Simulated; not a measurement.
Run report: AlNH3F, molecular dynamics (part 1 of 3)

- system: AlNH3F
- method: RKS PBE/def2-SVP

It belongs to a series of runs on one base structure; here: dynamics from the start. Figures and captions count atoms from 1; the log counts them from 0 in places.

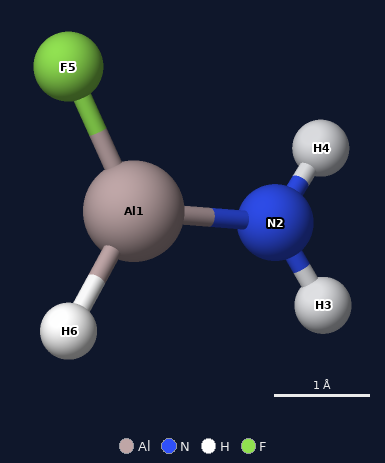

Fig. 1: The input geometry (ball-and-stick view, seen at a tilt; atoms are numbered from 1 in the order of the input). Sticks mark near contacts.

**Key numbers**

| quantity | value |
| --- | --- |
| outcome | finished |
| mean temperature over the second half | 50 K |
| trajectory | 150 steps, 75 fs |
| ensemble | nve |
| temperature in the input | 100.0 K |
| time step | 0.5 fs |
| potential energy (last step) | −10841.7087 eV |
| mean-field energy (last step) | −10841.7087 eV |
| largest force (length of the vector) (last step) | 0.815 eV/Å |
| hardware | 1 thread of Arm Neoverse V1, 24 GiB of memory available, shared host |
| wall time | 2.9 min |
| peak memory | 0.098 GiB |

**Remarks**

So short a trajectory is not equilibrated.

**Input file**
```yaml
crystal:
  periodic: [false, false, false]
  atoms:
    - { symbol: Al, position_ang: [-0.017888, -0.003982, 0.056075] }
    - { symbol: "N", position_ang: [0.010626, 0.000234, 1.830187] }
    - { symbol: H, position_ang: [-0.819275, -0.071546, 2.422992] }
    - { symbol: H, position_ang: [0.850007, 0.074001, 2.40928] }
    - { symbol: F, position_ang: [1.451949, 0.1233, -0.750763] }
    - { symbol: H, position_ang: [-1.362919, -0.122006, -0.772772] }
basis:
  gaussian: { orbitals: def2-SVP }
hamiltonian:
  xc: pbe
md:
  timestep: 0.5
  n_steps: 150
  ensemble: nve
  temperature: 100.0
  initial_velocities: maxwell_boltzmann
  seed: 8207
```

Launched with:
```bash
dft run input.yaml --threads 1 --pin off --max-ram 2048MiB --backend cpu --events-out ev --progress --plain --runs-dir out
```

**Output**
```
Engine: dft, aarch64-unknown-linux-gnu
Functional definition: PBE
  parameter kappa = 0.804
  parameter beta = 0.06672455060314922
  exchange = pbe_x(kappa = kappa, mu = beta*pi^2/3)
  correlation = pbe_c(beta = beta)
687 factors; their error is unknown
mean field evaluation 1: about -10831.4533 eV, gradient 7.3e1 eV
mean field evaluation 2: about -10785.2312 eV, gradient 1.4e2 eV
mean field evaluation 4: about -10841.2675 eV, gradient 1.8e1 eV
mean field evaluation 8: about -10841.7411 eV, gradient 1.5e-1 eV
mean field -10841.74110419 eV, -398.4266367830 hartree, gradient 5.2e-5 eV, S^2 0.000000; 0 other end points of the search recorded, 0 dependent functions left out
the calculation of the forces begins
reference -10841.74114021 eV, -398.4266381065 hartree; 16, 16 occupied and 45, 45 virtual orbitals, 687 factors
md step     0: t =     0.00 fs  T =   100.0 K  F+E_penalty+E_count = -10841.74110419 eV  E_kin = 0.051704 eV  conserved = -10841.68940019 eV  (23 SCF iters)
these checks for a lower state are left out or cut short: starts, cluster_reference, orbital_swaps, neighbouring_geometries, increment
687 factors; their error is unknown
mean field evaluation 16: about -10841.7809 eV, gradient 3.5e-1 eV
mean field -10841.74045312 eV, -398.4266128567 hartree, gradient 1.7e-5 eV, S^2 0.000000; 0 other end points of the search recorded, 0 dependent functions left out
the calculation of the forces begins
reference -10841.74048913 eV, -398.4266141799 hartree; 16, 16 occupied and 45, 45 virtual orbitals, 687 factors
md step     1: t =     0.50 fs  T =    98.8 K  F+E_penalty+E_count = -10841.74045312 eV  E_kin = 0.051066 eV  conserved = -10841.68938752 eV  (27 SCF iters)
[... from here on the SCF iterations and repeated set-up lines of each step are left out, up to the last step ...]
md step     2: t =     1.00 fs  T =    95.4 K  F+E_penalty+E_count = -10841.73868885 eV  E_kin = 0.049332 eV  conserved = -10841.68935638 eV  (27 SCF iters)
md step     3: t =     1.50 fs  T =    90.8 K  F+E_penalty+E_count = -10841.73629183 eV  E_kin = 0.046973 eV  conserved = -10841.68931913 eV  (27 SCF iters)
md step     4: t =     2.00 fs  T =    86.2 K  F+E_penalty+E_count = -10841.73383924 eV  E_kin = 0.044549 eV  conserved = -10841.68928993 eV  (28 SCF iters)
md step     5: t =     2.50 fs  T =    82.2 K  F+E_penalty+E_count = -10841.73178402 eV  E_kin = 0.042505 eV  conserved = -10841.68927905 eV  (27 SCF iters)
md step     6: t =     3.00 fs  T =    79.3 K  F+E_penalty+E_count = -10841.73029668 eV  E_kin = 0.041008 eV  conserved = -10841.68928838 eV  (27 SCF iters)
md step     7: t =     3.50 fs  T =    77.2 K  F+E_penalty+E_count = -10841.72923496 eV  E_kin = 0.039924 eV  conserved = -10841.68931124 eV  (28 SCF iters)
md step     8: t =     4.00 fs  T =    75.3 K  F+E_penalty+E_count = -10841.72824684 eV  E_kin = 0.038911 eV  conserved = -10841.68933568 eV  (27 SCF iters)
md step     9: t =     4.50 fs  T =    72.7 K  F+E_penalty+E_count = -10841.72695642 eV  E_kin = 0.037607 eV  conserved = -10841.68934979 eV  (28 SCF iters)
md step    10: t =     5.00 fs  T =    69.2 K  F+E_penalty+E_count = -10841.72514879 eV  E_kin = 0.035802 eV  conserved = -10841.68934691 eV  (28 SCF iters)
md step    11: t =     5.50 fs  T =    64.9 K  F+E_penalty+E_count = -10841.72287334 eV  E_kin = 0.033545 eV  conserved = -10841.68932843 eV  (27 SCF iters)
md step    12: t =     6.00 fs  T =    60.2 K  F+E_penalty+E_count = -10841.72042096 eV  E_kin = 0.031118 eV  conserved = -10841.68930331 eV  (27 SCF iters)
md step    13: t =     6.50 fs  T =    55.9 K  F+E_penalty+E_count = -10841.71818397 eV  E_kin = 0.028900 eV  conserved = -10841.68928416 eV  (28 SCF iters)
md step    14: t =     7.00 fs  T =    52.6 K  F+E_penalty+E_count = -10841.71646091 eV  E_kin = 0.027180 eV  conserved = -10841.68928107 eV  (28 SCF iters)
md step    15: t =     7.50 fs  T =    50.3 K  F+E_penalty+E_count = -10841.71529869 eV  E_kin = 0.026002 eV  conserved = -10841.68929685 eV  (27 SCF iters)
md step    16: t =     8.00 fs  T =    48.6 K  F+E_penalty+E_count = -10841.71445040 eV  E_kin = 0.025125 eV  conserved = -10841.68932503 eV  (25 SCF iters)
md step    17: t =     8.50 fs  T =    46.7 K  F+E_penalty+E_count = -10841.71347629 eV  E_kin = 0.024124 eV  conserved = -10841.68935270 eV  (28 SCF iters)
md step    18: t =     9.00 fs  T =    43.7 K  F+E_penalty+E_count = -10841.71194439 eV  E_kin = 0.022578 eV  conserved = -10841.68936645 eV  (28 SCF iters)
md step    19: t =     9.50 fs  T =    39.2 K  F+E_penalty+E_count = -10841.70963858 eV  E_kin = 0.020280 eV  conserved = -10841.68935854 eV  (27 SCF iters)
md step    20: t =    10.00 fs  T =    33.6 K  F+E_penalty+E_count = -10841.70667860 eV  E_kin = 0.017348 eV  conserved = -10841.68933069 eV  (28 SCF iters)
md step    21: t =    10.50 fs  T =    27.5 K  F+E_penalty+E_count = -10841.70349588 eV  E_kin = 0.014203 eV  conserved = -10841.68929299 eV  (20 SCF iters)
md step    22: t =    11.00 fs  T =    22.1 K  F+E_penalty+E_count = -10841.70067623 eV  E_kin = 0.011416 eV  conserved = -10841.68925982 eV  (21 SCF iters)
md step    23: t =    11.50 fs  T =    18.4 K  F+E_penalty+E_count = -10841.69873611 eV  E_kin = 0.009493 eV  conserved = -10841.68924360 eV  (20 SCF iters)
md step    24: t =    12.00 fs  T =    16.8 K  F+E_penalty+E_count = -10841.69792937 eV  E_kin = 0.008680 eV  conserved = -10841.68924952 eV  (20 SCF iters)
md step    25: t =    12.50 fs  T =    17.2 K  F+E_penalty+E_count = -10841.69816590 eV  E_kin = 0.008892 eV  conserved = -10841.68927358 eV  (21 SCF iters)
md step    26: t =    13.00 fs  T =    18.9 K  F+E_penalty+E_count = -10841.69907290 eV  E_kin = 0.009768 eV  conserved = -10841.68930472 eV  (20 SCF iters)
md step    27: t =    13.50 fs  T =    21.0 K  F+E_penalty+E_count = -10841.70016673 eV  E_kin = 0.010837 eV  conserved = -10841.68932977 eV  (21 SCF iters)
md step    28: t =    14.00 fs  T =    22.7 K  F+E_penalty+E_count = -10841.70105805 eV  E_kin = 0.011719 eV  conserved = -10841.68933902 eV  (28 SCF iters)
md step    29: t =    14.50 fs  T =    23.7 K  F+E_penalty+E_count = -10841.70160307 eV  E_kin = 0.012273 eV  conserved = -10841.68933021 eV  (27 SCF iters)
md step    30: t =    15.00 fs  T =    24.4 K  F+E_penalty+E_count = -10841.70193874 eV  E_kin = 0.012629 eV  conserved = -10841.68930934 eV  (22 SCF iters)
md step    31: t =    15.50 fs  T =    25.3 K  F+E_penalty+E_count = -10841.70238900 eV  E_kin = 0.013101 eV  conserved = -10841.68928809 eV  (22 SCF iters)
md step    32: t =    16.00 fs  T =    27.1 K  F+E_penalty+E_count = -10841.70328312 eV  E_kin = 0.014005 eV  conserved = -10841.68927851 eV  (22 SCF iters)
md step    33: t =    16.50 fs  T =    29.9 K  F+E_penalty+E_count = -10841.70476852 eV  E_kin = 0.015481 eV  conserved = -10841.68928732 eV  (22 SCF iters)
md step    34: t =    17.00 fs  T =    33.6 K  F+E_penalty+E_count = -10841.70670748 eV  E_kin = 0.017395 eV  conserved = -10841.68931228 eV  (21 SCF iters)
md step    35: t =    17.50 fs  T =    37.5 K  F+E_penalty+E_count = -10841.70871217 eV  E_kin = 0.019369 eV  conserved = -10841.68934295 eV  (20 SCF iters)
md step    36: t =    18.00 fs  T =    40.5 K  F+E_penalty+E_count = -10841.71030693 eV  E_kin = 0.020942 eV  conserved = -10841.68936537 eV  (28 SCF iters)
md step    37: t =    18.50 fs  T =    42.1 K  F+E_penalty+E_count = -10841.71114404 eV  E_kin = 0.021775 eV  conserved = -10841.68936867 eV  (28 SCF iters)
md step    38: t =    19.00 fs  T =    42.2 K  F+E_penalty+E_count = -10841.71117235 eV  E_kin = 0.021822 eV  conserved = -10841.68935008 eV  (25 SCF iters)
md step    39: t =    19.50 fs  T =    41.3 K  F+E_penalty+E_count = -10841.71067958 eV  E_kin = 0.021363 eV  conserved = -10841.68931659 eV  (27 SCF iters)
md step    40: t =    20.00 fs  T =    40.4 K  F+E_penalty+E_count = -10841.71018602 eV  E_kin = 0.020904 eV  conserved = -10841.68928156 eV  (20 SCF iters)
md step    41: t =    20.50 fs  T =    40.6 K  F+E_penalty+E_count = -10841.71023599 eV  E_kin = 0.020977 eV  conserved = -10841.68925925 eV  (20 SCF iters)
md step    42: t =    21.00 fs  T =    42.4 K  F+E_penalty+E_count = -10841.71117650 eV  E_kin = 0.021918 eV  conserved = -10841.68925855 eV  (20 SCF iters)
md step    43: t =    21.50 fs  T =    45.9 K  F+E_penalty+E_count = -10841.71301854 eV  E_kin = 0.023739 eV  conserved = -10841.68927938 eV  (21 SCF iters)
md step    44: t =    22.00 fs  T =    50.5 K  F+E_penalty+E_count = -10841.71543768 eV  E_kin = 0.026125 eV  conserved = -10841.68931309 eV  (20 SCF iters)
md step    45: t =    22.50 fs  T =    55.2 K  F+E_penalty+E_count = -10841.71790825 eV  E_kin = 0.028562 eV  conserved = -10841.68934640 eV  (28 SCF iters)
md step    46: t =    23.00 fs  T =    59.1 K  F+E_penalty+E_count = -10841.71991024 eV  E_kin = 0.030543 eV  conserved = -10841.68936698 eV  (27 SCF iters)
md step    47: t =    23.50 fs  T =    61.4 K  F+E_penalty+E_count = -10841.72112188 eV  E_kin = 0.031753 eV  conserved = -10841.68936838 eV  (28 SCF iters)
md step    48: t =    24.00 fs  T =    62.2 K  F+E_penalty+E_count = -10841.72152139 eV  E_kin = 0.032169 eV  conserved = -10841.68935210 eV  (27 SCF iters)
md step    49: t =    24.50 fs  T =    62.0 K  F+E_penalty+E_count = -10841.72136160 eV  E_kin = 0.032034 eV  conserved = -10841.68932718 eV  (27 SCF iters)
md step    50: t =    25.00 fs  T =    61.4 K  F+E_penalty+E_count = -10841.72102959 eV  E_kin = 0.031724 eV  conserved = -10841.68930602 eV  (28 SCF iters)
md step    51: t =    25.50 fs  T =    61.0 K  F+E_penalty+E_count = -10841.72085373 eV  E_kin = 0.031555 eV  conserved = -10841.68929890 eV  (27 SCF iters)
md step    52: t =    26.00 fs  T =    61.2 K  F+E_penalty+E_count = -10841.72094477 eV  E_kin = 0.031636 eV  conserved = -10841.68930907 eV  (28 SCF iters)
md step    53: t =    26.50 fs  T =    61.5 K  F+E_penalty+E_count = -10841.72114619 eV  E_kin = 0.031815 eV  conserved = -10841.68933100 eV  (28 SCF iters)
md step    54: t =    27.00 fs  T =    61.4 K  F+E_penalty+E_count = -10841.72111989 eV  E_kin = 0.031767 eV  conserved = -10841.68935298 eV  (28 SCF iters)
md step    55: t =    27.50 fs  T =    60.3 K  F+E_penalty+E_count = -10841.72052777 eV  E_kin = 0.031165 eV  conserved = -10841.68936268 eV  (28 SCF iters)
md step    56: t =    28.00 fs  T =    57.8 K  F+E_penalty+E_count = -10841.71922238 eV  E_kin = 0.029869 eV  conserved = -10841.68935317 eV  (28 SCF iters)
md step    57: t =    28.50 fs  T =    54.2 K  F+E_penalty+E_count = -10841.71735416 eV  E_kin = 0.028028 eV  conserved = -10841.68932633 eV  (28 SCF iters)
md step    58: t =    29.00 fs  T =    50.4 K  F+E_penalty+E_count = -10841.71534231 eV  E_kin = 0.026050 eV  conserved = -10841.68929214 eV  (24 SCF iters)
md step    59: t =    29.50 fs  T =    47.3 K  F+E_penalty+E_count = -10841.71371943 eV  E_kin = 0.024455 eV  conserved = -10841.68926438 eV  (28 SCF iters)
md step    60: t =    30.00 fs  T =    45.8 K  F+E_penalty+E_count = -10841.71291785 eV  E_kin = 0.023663 eV  conserved = -10841.68925445 eV  (21 SCF iters)
md step    61: t =    30.50 fs  T =    46.1 K  F+E_penalty+E_count = -10841.71309236 eV  E_kin = 0.023826 eV  conserved = -10841.68926641 eV  (21 SCF iters)
md step    62: t =    31.00 fs  T =    47.9 K  F+E_penalty+E_count = -10841.71405671 eV  E_kin = 0.024761 eV  conserved = -10841.68929540 eV  (28 SCF iters)
md step    63: t =    31.50 fs  T =    50.3 K  F+E_penalty+E_count = -10841.71535907 eV  E_kin = 0.026029 eV  conserved = -10841.68932994 eV  (28 SCF iters)
md step    64: t =    32.00 fs  T =    52.4 K  F+E_penalty+E_count = -10841.71646074 eV  E_kin = 0.027104 eV  conserved = -10841.68935682 eV  (28 SCF iters)
md step    65: t =    32.50 fs  T =    53.3 K  F+E_penalty+E_count = -10841.71694178 eV  E_kin = 0.027575 eV  conserved = -10841.68936659 eV  (28 SCF iters)
md step    66: t =    33.00 fs  T =    52.8 K  F+E_penalty+E_count = -10841.71664996 eV  E_kin = 0.027293 eV  conserved = -10841.68935690 eV  (28 SCF iters)
md step    67: t =    33.50 fs  T =    51.1 K  F+E_penalty+E_count = -10841.71573681 eV  E_kin = 0.026403 eV  conserved = -10841.68933345 eV  (26 SCF iters)
md step    68: t =    34.00 fs  T =    48.9 K  F+E_penalty+E_count = -10841.71456846 eV  E_kin = 0.025261 eV  conserved = -10841.68930749 eV  (27 SCF iters)
md step    69: t =    34.50 fs  T =    46.9 K  F+E_penalty+E_count = -10841.71354969 eV  E_kin = 0.024259 eV  conserved = -10841.68929103 eV  (26 SCF iters)
md step    70: t =    35.00 fs  T =    45.7 K  F+E_penalty+E_count = -10841.71293741 eV  E_kin = 0.023646 eV  conserved = -10841.68929130 eV  (28 SCF iters)
md step    71: t =    35.50 fs  T =    45.3 K  F+E_penalty+E_count = -10841.71272855 eV  E_kin = 0.023421 eV  conserved = -10841.68930728 eV  (28 SCF iters)
md step    72: t =    36.00 fs  T =    45.2 K  F+E_penalty+E_count = -10841.71267656 eV  E_kin = 0.023347 eV  conserved = -10841.68932987 eV  (28 SCF iters)
md step    73: t =    36.50 fs  T =    44.6 K  F+E_penalty+E_count = -10841.71243143 eV  E_kin = 0.023085 eV  conserved = -10841.68934655 eV  (28 SCF iters)
md step    74: t =    37.00 fs  T =    43.3 K  F+E_penalty+E_count = -10841.71173545 eV  E_kin = 0.022388 eV  conserved = -10841.68934708 eV  (28 SCF iters)
md step    75: t =    37.50 fs  T =    41.1 K  F+E_penalty+E_count = -10841.71058061 eV  E_kin = 0.021252 eV  conserved = -10841.68932889 eV  (28 SCF iters)
md step    76: t =    38.00 fs  T =    38.6 K  F+E_penalty+E_count = -10841.70924882 eV  E_kin = 0.019950 eV  conserved = -10841.68929844 eV  (24 SCF iters)
md step    77: t =    38.50 fs  T =    36.6 K  F+E_penalty+E_count = -10841.70821173 eV  E_kin = 0.018943 eV  conserved = -10841.68926852 eV  (28 SCF iters)
md step    78: t =    39.00 fs  T =    36.1 K  F+E_penalty+E_count = -10841.70793274 eV  E_kin = 0.018680 eV  conserved = -10841.68925253 eV  (22 SCF iters)
md step    79: t =    39.50 fs  T =    37.5 K  F+E_penalty+E_count = -10841.70865935 eV  E_kin = 0.019401 eV  conserved = -10841.68925839 eV  (21 SCF iters)
md step    80: t =    40.00 fs  T =    40.6 K  F+E_penalty+E_count = -10841.71029987 eV  E_kin = 0.021015 eV  conserved = -10841.68928499 eV  (21 SCF iters)
md step    81: t =    40.50 fs  T =    44.7 K  F+E_penalty+E_count = -10841.71244024 eV  E_kin = 0.023118 eV  conserved = -10841.68932269 eV  (27 SCF iters)
md step    82: t =    41.00 fs  T =    48.6 K  F+E_penalty+E_count = -10841.71449361 eV  E_kin = 0.025136 eV  conserved = -10841.68935757 eV  (28 SCF iters)
md step    83: t =    41.50 fs  T =    51.3 K  F+E_penalty+E_count = -10841.71591809 eV  E_kin = 0.026541 eV  conserved = -10841.68937684 eV  (26 SCF iters)
md step    84: t =    42.00 fs  T =    52.3 K  F+E_penalty+E_count = -10841.71641407 eV  E_kin = 0.027040 eV  conserved = -10841.68937431 eV  (26 SCF iters)
md step    85: t =    42.50 fs  T =    51.6 K  F+E_penalty+E_count = -10841.71602169 eV  E_kin = 0.026669 eV  conserved = -10841.68935240 eV  (26 SCF iters)
md step    86: t =    43.00 fs  T =    49.8 K  F+E_penalty+E_count = -10841.71508315 eV  E_kin = 0.025762 eV  conserved = -10841.68932114 eV  (27 SCF iters)
md step    87: t =    43.50 fs  T =    47.9 K  F+E_penalty+E_count = -10841.71408589 eV  E_kin = 0.024792 eV  conserved = -10841.68929403 eV  (27 SCF iters)
```
